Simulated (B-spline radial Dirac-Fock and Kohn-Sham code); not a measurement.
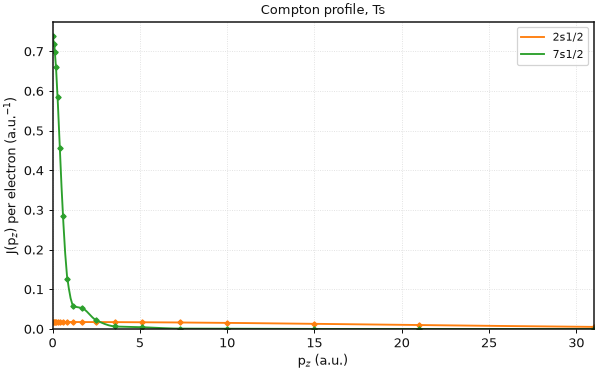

Compton profiles of the subshells 2s1/2 and 7s1/2, per electron. It refers to atomic Ts in the configuration [Rn] 5f14 6d10 7s1 7p6, which is not the ground configuration. The calculation used the impulse approximation on Dirac–Fock orbitals (average of configuration) (a B-spline radial code).

### Which of the subshells shown has the highest J(0), and what does that say?

7s1/2, J(0) = 0.738 a.u.⁻¹. J(0) is half the mean of 1/p, so of those shown it has the most weight at low momentum.

### Which of them has the largest mean momentum?

2s1/2, ⟨p⟩ = 70.4 a.u.
